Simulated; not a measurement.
**Ligand exchange: C2H7NSn + C3H6O2 → C2H6OSn + C3H7NO**

Species: C2H7NSn `C[CH2][Sn][NH2]`, singlet; C3H6O2 `CCC(=O)O`, singlet; C2H6OSn `C[CH2][Sn][OH]`, singlet; C3H7NO (propionamide) `CCC(N)=O`, singlet. The partners trade NH2 for OH: Sn–NH2 and C–OH bonds give way to Sn–OH and C–NH2.

Shapes, held fixed at every level: PBE0-D4/def2-TZVP. Flexible molecules stand in one conformer, not always the lowest. Programs: an electronic-structure code. The zero-point and thermal change to 298 K, harmonic and unscaled (PBE0-D4/def2-TZVP), is -0.7 kJ/mol.

```
              level                   kind  ΔH(298 K) (kJ/mol)  less CCSD(T)/def2-TZVPP
      HF/def2-TZVPP           Hartree–Fock               -16.0                     -1.0
BHLYP-D4/def2-TZVPP          global hybrid               -21.6                     -6.6
       MP2/def2-SVP    perturbation theory               -11.8                     +3.2
     MP2/def2-TZVPP    perturbation theory               -17.3                     -2.3
   CCSD(T)/def2-SVP  coupled cluster or CI                -8.9                     +6.1
    CCSD/def2-TZVPP  coupled cluster or CI               -15.2                     -0.2
 CCSD(T)/def2-TZVPP  coupled cluster or CI               -15.0                      0.0
```

The highest level, CCSD(T)/def2-TZVPP, gives ΔH(298 K) = -15.0 kJ/mol; the levels span -21.6 to -8.9. The column of differences is taken from that level and isn't an error. No measured value is set beside it here. For atoms past krypton def2 sets carry core potentials with scalar relativity. Outer-core shells of Sn are correlated, in sets that cover them unevenly.

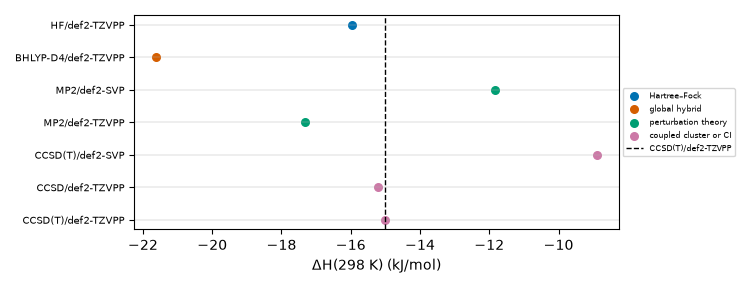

The values of the table, level by level.

Cost: 16 timed runs behind this (inputs of 10 to 12 atoms) took 2.2 s to 3 min of wall time each (median 14 s), on 2 to 4 threads of various AMD EPYC and Arm Neoverse processors, plus one NVIDIA H100 GPU for 2 of the runs. Among them: BHLYP-D4/def2-TZVPP single point (4 runs), 2.2 to 8 s each on 2 to 4 threads; CCSD(T)/def2-TZVPP single point (4 runs), 4.8 s to 3 min each on 2 to 4 threads, plus one NVIDIA H100 GPU for one of the runs. Each time covers all that its run computed. The hosts and some GPUs were shared, so the times are rough. The program was a development build.
